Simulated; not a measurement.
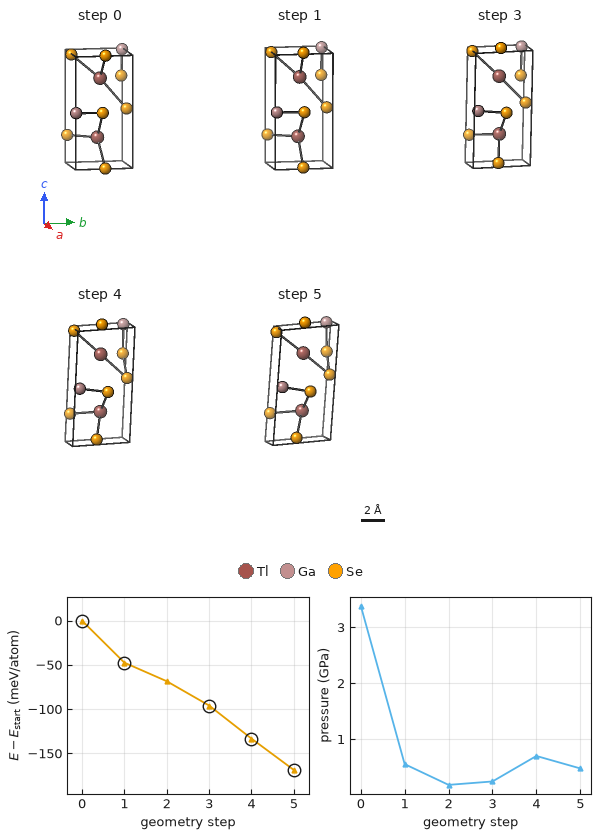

Frames of a relaxation of crystalline TlGaSe3 (a generated structure, set up in P1) (coarse preliminary run), marked on the history of the run. A ball-and-stick model of the cell of the calculation, seen slightly off an axis.

All numbers below come from DFT PBE, scalar-relativistic, plane waves, PAW. Settings: plane-wave cutoff 420 eV; k-point mesh 4 × 4 × 2; occupations gaussian; smearing width 0.2 eV; no spin polarisation; cell and atoms relaxed; force threshold 0.025 eV/Å; at most 60 steps.

> Describe the path.

The run was cut off at its time limit before the relaxation converged, so the last structure is only a point on the way. The energy falls by 169 meV per atom in 5 geometry steps. Largest force component: 1.6 eV/Å at the start, 0.5 eV/Å at the end. The pressure goes from 3.39 to 0.48 GPa. A Se atom moves most relative to the cell: 0.80 Å roughly along [0 2 −1]. By element the largest moves are Se 0.80 Å, Ga 0.60 Å, Tl 0.37 Å. The drawn cell changes as follows: a 5.062 → 5.215 Å (+3.0 %), b 5.081 → 5.171 Å (+1.8 %), c 9.940 → 10.257 Å (+3.2 %), α 90.0° → 83.6°, β 89.2° → 82.1°, γ 91.8° → 96.8°; the volume changes by +5.5 %. Some distances before and after: Se–Se 3.473 → 2.463 Å, Se–Se 3.476 → 2.562 Å, Se–Se 3.741 → 2.893 Å, Se–Tl 3.319 → 4.078 Å. Among the angles between lasting bonds that change: Se–Ga–Se 90.8° → 64.2°, Se–Ga–Se 82.6° → 56.1°, Se–Ga–Se 169.9° → 144.8°. The space group stays P1 (No. 1). The run took 6.9 min on 1 thread of Arm Neoverse V1, with other jobs on the host, peak memory 0.66 GiB. From step 0 to 1: a Se atom moves most (0.18 Å), volume +4.0 %, energy −47.4 meV per atom. From step 1 to 3: a Se atom moves most (0.36 Å), volume +0.2 %, energy −48.4 meV per atom. From step 3 to 4: a Se atom moves most (0.20 Å), volume +0.2 %, energy −37.3 meV per atom. From step 4 to 5: Se atoms move most (0.21 Å), volume +1.1 %, energy −35.4 meV per atom.
